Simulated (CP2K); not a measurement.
# MNDO run of C3H4ClGe (SMILES C#[C][Ge]([CH3])[Cl])

What is the energy change on altering one bond length of C3H4ClGe at MNDO? 

The results are computed with CP2K 2026.2.

2 further runs of the same task are left out: 2 set aside as unsound or not needed.

**1. The molecule**

C3H4ClGe: 9 atoms, total charge 0, spin state doublet. SMILES: `C#[C][Ge]([CH3])[Cl]`. The shape comes from a force field and isn't a relaxed structure.

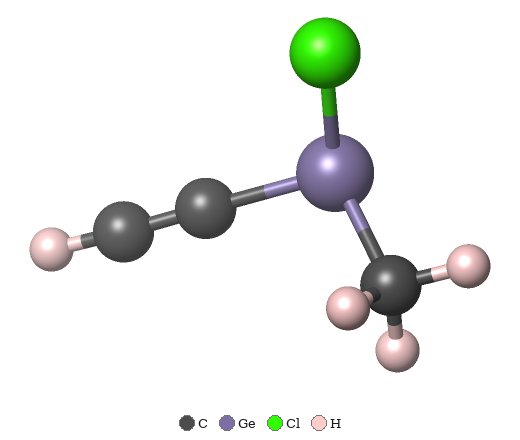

Viewed from a chosen angle; carbon dark grey, germanium purple, chlorine green, hydrogen pink.

**2. Energy and gradient at MNDO**

Contents of run.inp:

```
&GLOBAL
   PROJECT_NAME run
   RUN_TYPE ENERGY_FORCE
   PRINT_LEVEL MEDIUM
&END

&FORCE_EVAL
   METHOD QS
   &DFT
      CHARGE 0
      MULTIPLICITY 2
      UKS T
      &QS
         METHOD MNDO
         EPS_DEFAULT 1.0E-10
         &SE
            &COULOMB
               CUTOFF [angstrom] 50
               RC_RANGE [angstrom] 0
            &END
            &EXCHANGE
               CUTOFF [angstrom] 50
               RC_RANGE [angstrom] 0
            &END
         &END
      &END
      &POISSON
         PERIODIC NONE
         POISSON_SOLVER ANALYTIC
      &END
      &SCF
         SCF_GUESS ATOMIC
         EPS_SCF 1.0E-07
         MAX_SCF 30
         &OT ON
            MINIMIZER DIIS
            PRECONDITIONER FULL_ALL
         &END
         &OUTER_SCF
            EPS_SCF 1.0E-07
            MAX_SCF 8
         &END
      &END
      &PRINT
         &MOMENTS
            PERIODIC F
            REFERENCE COM
            MAX_MOMENT 1
         &END
         &MO_CUBES
            NLUMO 1
            NHOMO -1
            WRITE_CUBE F
         &END
         &HIRSHFELD OFF
         &END
      &END
   &END
   &SUBSYS
      &CELL
         ABC [angstrom] 12.3 15.6 13.8
         PERIODIC NONE
      &END
      &COORD
         C      0.729300     2.396600     0.668700
         C      0.219500     1.508200     0.042000
         Ge    -0.527700     0.049600    -0.935200
         C     -0.498700    -1.499800     0.234900
         Cl     0.776500    -0.392000    -2.638300
         H      1.082700     3.274400     1.194800
         H     -0.963900    -2.367500    -0.321100
         H      0.487800    -1.743300     0.583400
         H     -1.216800    -1.272600     1.153600
      &END
      &TOPOLOGY
         &CENTER_COORDINATES
         &END
      &END
   &END
   &PRINT
      &FORCES ON
      &END
   &END
&END
```

Launch:

```console
OMP_NUM_THREADS=1 cp2k.psmp -i run.inp > run.out 2>&1
```

What it wrote:

```text
CP2K| version string:                                       CP2K version 2026.2
[...]
 GLOBAL| Method name                                                        CP2K
[...]
 GLOBAL| Run type                                                   ENERGY_FORCE
[...]
                             - Atoms:                                          9
[...]
                             - Spherical basis functions:                     24
[...]
 Number of electrons:                                                         14
[...]
     1 OT DIIS     0.15E+00    0.0     0.19272721       -27.0874726149 -2.71E+01
[...]
    19 OT DIIS     0.15E+00    0.0     0.00000006       -32.1186954247 -4.58E-11
  *** SCF run converged in    19 steps ***
  Core-core repulsion energy [eV]:                           1506.18032674736082
  Core Hamiltonian energy [eV]:                             -1410.93704288053959
  Two-electron integral energy [eV]:                        -1938.47486807760492
  Electronic energy [eV]:                                   -2380.17447691934240
  Total energy [eV]:                                         -873.99415017198135
  Atomic reference energy [eV]:                               874.90064438353079
  Heat of formation [kcal/mol]:                                20.90425478101545
[...]
 SE_DIPOLE| Moment [Debye]          2.82661913      -1.45080045      -2.33757301
 SE_DIPOLE| Derivative [a.u.]       0.00000000       0.00000000       0.00000000
 *** WARNING in qs_scf_post_se.F:140 :: Printing of MO cube files not ***
 *** implemented for Semi-Empirical method.                           ***
 ENERGY| Total FORCE_EVAL ( QS ) energy [hartree]            -32.118695424651165
 FORCES| Atomic forces [hartree/bohr]
 FORCES|   Atom     x               y               z               |f|
 FORCES|      1 -6.03529508E-05  2.74178738E-02  9.48899761E-03   2.90135231E-02
 FORCES|      2 -1.30487545E-02 -2.86562756E-02 -1.96838116E-02   3.71336042E-02
 FORCES|      3  1.48984033E-02  2.43606058E-02  3.85583665E-02   4.79807165E-02
 FORCES|      4 -6.35045888E-02  1.33577841E-02  7.45207937E-03   6.53207217E-02
 FORCES|      5  6.92659478E-03 -2.12676842E-03 -1.29082555E-02   1.48028349E-02
 FORCES|      6 -3.22621513E-03 -2.30039970E-02 -1.01115986E-02   2.53344976E-02
 FORCES|      7  1.05358199E-02  9.48364981E-03  1.36628941E-02   1.96880113E-02
 FORCES|      8  1.44034394E-02 -7.68819851E-03  8.81026159E-03   1.85523091E-02
 FORCES|      9  3.30756541E-02 -1.31446740E-02 -3.52689334E-02   5.01066763E-02
 FORCES| Sum     4.44089210E-16 -5.55111512E-17  5.82867088E-16
 FORCES| Total atomic force                                       7.34867850E-16
[...]
```

Run time: 1.3 s. Hardware: 1 thread of Intel Xeon 6975P-C (Granite Rapids), shared host; peak memory 0.19 GiB.

**3. The distorted shape at the same level**

Contents of molecule.inp:

```
&global
  project molecule
  run_type ENERGY_FORCE
  print_level MEDIUM
&end global

&force_eval
  method Quickstep
  &dft
    charge 0
    multiplicity 2
    unrestricted_kohn_sham T
    &qs
      method MNDO
      eps_default 1.0E-10
      &se
        &coulomb
          cutoff [angstrom] 50
          rc_range [angstrom] 0
        &end coulomb
        &exchange
          cutoff [angstrom] 50
          rc_range [angstrom] 0
        &end exchange
      &end se
    &end qs
    &poisson
      periodic NONE
      poisson_solver ANALYTIC
    &end poisson
    &scf
      scf_guess ATOMIC
      eps_scf 1.0E-07
      max_scf 30
      &ot ON
        minimizer DIIS
        preconditioner FULL_ALL
      &end ot
      &outer_scf
        eps_scf 1.0E-07
        max_scf 8
      &end outer_scf
    &end scf
    &print
      &moments
        periodic F
        reference COM
        max_moment 1
      &end moments
      &mo_cubes
        nlumo 1
        nhomo -1
        write_cube F
      &end mo_cubes
      &hirshfeld OFF
      &end hirshfeld
    &end print
  &end dft
  &subsys
    &cell
      abc [angstrom] 12.5 16.5 13.8
      periodic NONE
    &end cell
    &coord
      C      1.194512     3.264322     1.224714
      C      0.684712     2.375922     0.598014
      Ge    -0.062488     0.917322    -0.379186
      C     -0.033488    -0.632078     0.790914
      Cl     1.241712     0.475722    -2.082286
      H      1.547912     4.142122     1.750814
      H     -0.963900    -2.367500    -0.321100
      H      0.953012    -0.875578     1.139414
      H     -0.751588    -0.404878     1.709614
    &end coord
    &topology
      &center_coordinates
      &end center_coordinates
    &end topology
  &end subsys
  &print
    &forces ON
    &end forces
  &end print
&end force_eval
```

Launch:

```console
OMP_NUM_THREADS=1 cp2k.psmp molecule.inp > molecule.out
```

What it wrote:

```text
CP2K| version string:                                       CP2K version 2026.2
[...]
 GLOBAL| Method name                                                        CP2K
[...]
 GLOBAL| Run type                                                   ENERGY_FORCE
[...]
                             - Atoms:                                          9
[...]
                             - Spherical basis functions:                     24
[...]
 Number of electrons:                                                         14
[...]
     1 OT DIIS     0.15E+00    0.0     0.18986576       -27.2448421149 -2.72E+01
[...]
    20 OT DIIS     0.15E+00    0.0     0.00000004       -31.9674692785 -1.27E-11
  *** SCF run converged in    20 steps ***
  Core-core repulsion energy [eV]:                           1472.54738074555030
  Core Hamiltonian energy [eV]:                             -1402.65474633862937
  Two-electron integral energy [eV]:                        -1879.54342373150098
  Electronic energy [eV]:                                   -2342.42645820437974
  Total energy [eV]:                                         -869.87907745882956
  Atomic reference energy [eV]:                               874.90064438353079
  Heat of formation [kcal/mol]:                               115.80009343297395
[...]
 SE_DIPOLE| Moment [Debye]          2.57077928      -1.94022517      -2.57034551
 SE_DIPOLE| Derivative [a.u.]       0.00000000       0.00000000       0.00000000
 *** WARNING in qs_scf_post_se.F:140 :: Printing of MO cube files not ***
 *** implemented for Semi-Empirical method.                           ***
 ENERGY| Total FORCE_EVAL ( QS ) energy [hartree]            -31.967469278459610
 FORCES| Atomic forces [hartree/bohr]
 FORCES|   Atom     x               y               z               |f|
 FORCES|      1 -9.98438927E-05  2.75731799E-02  9.37100433E-03   2.91222585E-02
 FORCES|      2 -1.22925749E-02 -3.08690482E-02 -1.83959420E-02   3.79791551E-02
 FORCES|      3  7.97475694E-03  7.26143085E-03  3.17845278E-02   3.35645845E-02
 FORCES|      4 -3.52871652E-02  6.49553733E-02  4.15225415E-02   8.47850577E-02
 FORCES|      5  6.85872619E-03 -1.37963753E-03 -1.24821747E-02   1.43090953E-02
 FORCES|      6 -3.23114870E-03 -2.28478938E-02 -1.01140695E-02   2.51944632E-02
 FORCES|      7  3.33273316E-03  5.92364337E-03  4.07872497E-03   7.92670540E-03
 FORCES|      8  3.54270763E-03 -2.18664277E-02  8.22984406E-06   2.21515576E-02
 FORCES|      9  2.92018087E-02 -2.87506202E-02 -4.57728422E-02   6.14369342E-02
 FORCES| Sum     5.55111512E-17  5.55111512E-16  1.94289029E-16
 FORCES| Total atomic force                                       5.90744027E-16
[...]
```

Wall time 1.3 s (1 thread of Intel Xeon 6975P-C (Granite Rapids), shared host); peak memory 0.19 GiB.

**4. What came out**

At MNDO:

| quantity | value |
| --- | --- |
| first shape: total energy | -32.11870 Eh |
| first shape: dipole moment | 3.94 D |
| first shape: heat of formation at this unrelaxed shape | 20.9 kcal/mol |
| first shape: largest force on an atom | 3.359 eV/Å |
| distorted shape: total energy | -31.96747 Eh |
| distorted shape: dipole moment | 4.12 D |
| distorted shape: heat of formation at this unrelaxed shape | 115.8 kcal/mol |
| distorted shape: largest force on an atom | 4.360 eV/Å |
| energy change with the C4–H7 bond stretched from 1.131 to 2.261 Å | 4.115 eV |

With the C4–H7 bond stretched from 1.131 to 2.261 Å the energy rises by 4.12 eV (95 kcal/mol). The first shape isn't relaxed at this level, so the change isn't measured from a minimum. The largest force (first shape) is 3.36 eV/Å: the shape isn't a stationary point for this species at this level.
